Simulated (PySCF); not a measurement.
# GaH3O3 (charge −1): EPR calculation

GaH3O3, charge −1, multiplicity 2, computed with UKS B3LYP, IGLO-III on O, def2-TZVP-core on Ga, pcH-1 on H, non-relativistic, mean-field spin-orbit, GIAO (PySCF 2.14.0).

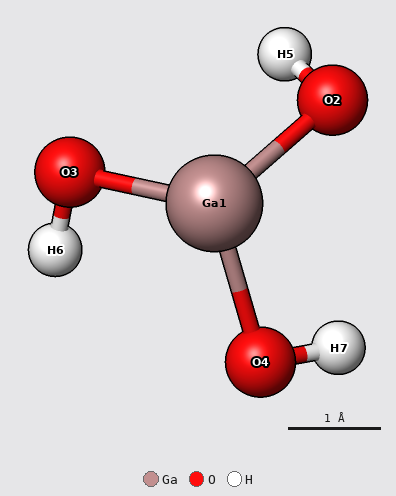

Figure 1. The structure as given in the input (ball-and-stick view, seen at a tilt; atoms are numbered from 1 in the order of the input). Sticks mark near contacts. Bond lengths as drawn: Ga–O 1.88 Å and H–O 0.97 Å.

## Key numbers

| quantity | value |
| --- | --- |
| outcome | converged |
| total energy | −2152.620265 hartree |
| ⟨S²⟩ | 0.752 |
| isotropic g | 1.9984 |
| hardware | 1 CPU thread, shared host |
| wall time | 35 s |
| peak memory | 0.72 GiB |

## Input file
```
{"job": {"kind": "epr"}, "charge": -1, "multiplicity": 2}
Ga     0.054769    -0.288798     0.807035
O      0.873289    -1.433897    -0.438761
O      0.871038     1.384435     0.552714
O     -1.705490    -0.066593     0.185598
H      1.545250    -0.859367    -0.827453
H      0.130096     1.922949     0.246763
H     -1.738340    -0.692746    -0.548766
```

The first line tells a small driver script what to run in PySCF; the rest is the geometry in Å.

Launched with:
```bash
OMP_NUM_THREADS=1 python <driver script> task.json out
```

## Log
```
UKS, coarse grid
  cycle   1  E = -2152.12984949  |g| = 1.63e+00
  cycle   2  E = -2150.45294784  |g| = 2.45e+00
  cycle   3  E = -2152.52584066  |g| = 5.08e-01
  cycle   4  E = -2152.61746021  |g| = 1.42e-01
  cycle   5  E = -2152.61973062  |g| = 4.77e-02
  cycle   6  E = -2152.62019769  |g| = 6.90e-03
  cycle   7  E = -2152.62021684  |g| = 2.21e-03
  cycle   8  E = -2152.62021952  |g| = 1.62e-03
  cycle   9  E = -2152.62022031  |g| = 5.89e-04
UKS, final grid
  cycle   1  E = -2152.62026486  |g| = 1.08e-03
  cycle   2  E = -2152.62026350  |g| = 2.24e-03
  cycle   3  E = -2152.62026526  |g| = 3.95e-05
  cycle   4  E = -2152.62026526  |g| = 4.88e-05
  cycle   5  E = -2152.62026526  |g| = 7.90e-06
E = -2152.62026526 Eh   <S^2> = 0.7516 (exact 0.7500)
g shifts (ppm)      1          2          3
  rmc          -173       -173       -173
  gc             18         17         40
  oz_so       -5582      -5565       -246
  total       -5737      -5721       -378
hyperfine (MHz)  atom isotope    a_iso     a_fc   dipolar eigenvalues
    0  69Ga    2604.47    2613.94    -87.40    -87.33    174.73
    1   17O     -69.99     -69.91    -24.41     12.08     12.32
    2   17O     -68.85     -68.77    -24.46     12.11     12.35
    3   17O     -68.06     -67.98    -24.85     12.30     12.55
    4    1H       1.90       1.85     -7.60     -2.09      9.69
    5    1H       1.55       1.49     -7.62     -2.09      9.70
    6    1H       0.99       0.93     -7.72     -2.14      9.86
```

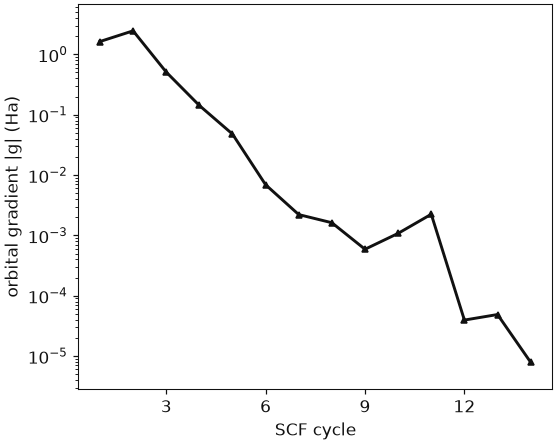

Figure 2. Convergence of the self-consistent field: orbital gradient |g| against the SCF cycle. All cycles printed in the log are drawn one after another.

Hardware: one thread of AMD EPYC 9R45. The machine was shared with other jobs.
